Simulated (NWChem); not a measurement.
# GeH3F: single-point calculation

GeH3F, multiplicity 3, SMILES [F][GeH3], computed with TPSS/aug-cc-pVDZ, UKS (NWChem 7.3.0).

The run did not end well. The geometry is that of the parent species in another charge or spin state. The geometry comes from this level: PBE0-D4/def2-TZVP.

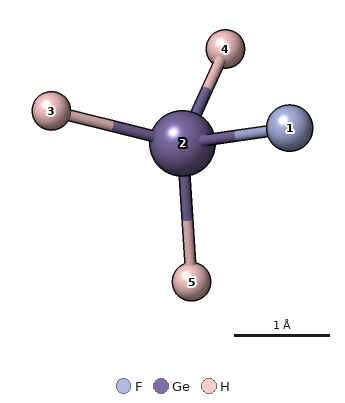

The structure (ball-and-stick view, seen at a tilt; atoms are numbered from 1 in the order of the input). Sticks mark near contacts. Bond lengths as drawn: F–Ge 1.74 Å and Ge–H 1.53 Å.

What the run reported

- outcome: stopped at the time limit
- basis functions: 86
- hardware: 1 thread of Intel Xeon (Sapphire Rapids), 16 GiB of memory available, shared host
- wall time: 3.2 min
- peak memory: 0.078 GiB

What went wrong

The run was cut off by its time limit, so the output is incomplete.

The input
```python
from ase import Atoms
from ase.calculators.nwchem import NWChem

molecule = Atoms(['F', 'Ge', 'H', 'H', 'H'], positions=[
    [-1.046500, 0.474300, 1.162200],
    [0.068200, -0.041600, -0.072800],
    [1.331000, -0.512000, 0.658600],
    [-0.627800, -1.178000, -0.831200],
    [0.325100, 1.183600, -0.958100],
])

calc = NWChem(
    label='fgeh3',
    theory='dft',
    memory='2200 mb',
    basis='aug-cc-pVDZ',
    basispar='spherical bse',
    dft={'xc': 'xtpss03 ctpss03', 'mult': '3', 'grid': 'xfine', 'convergence': 'energy 1e-08', 'iterations': '100', 'mulliken': None},
    task='energy',
)
molecule.calc = calc

e = molecule.get_potential_energy()
print(f"E = {e:.6f} eV")
```

File fgeh3.nwi
```
title "fgeh3"

permanent_dir fgeh3

scratch_dir fgeh3

start fgeh3

geometry units angstrom nocenter noautosym noautoz
  F  -1.0465000000000000e+00 4.7430000000000000e-01 1.1621999999999999e+00
  Ge 6.8199999999999997e-02 -4.1599999999999998e-02 -7.2800000000000004e-02
  H  1.3310000000000000e+00 -5.1200000000000001e-01 6.5859999999999996e-01
  H  -6.2780000000000002e-01 -1.1779999999999999e+00 -8.3120000000000005e-01
  H  3.2510000000000000e-01 1.1836000000000000e+00 -9.5809999999999995e-01
end

memory 2200 mb

basis spherical bse noprint
   * library aug-cc-pVDZ
end

dft
  xc xtpss03 ctpss03
  mult 3
  grid xfine
  convergence energy 1e-08
  iterations 100
  mulliken
end

task dft energy
```

Launch command:
```bash
export ASE_NWCHEM_COMMAND="nwchem PREFIX.nwi > PREFIX.nwo"
python run.py
```
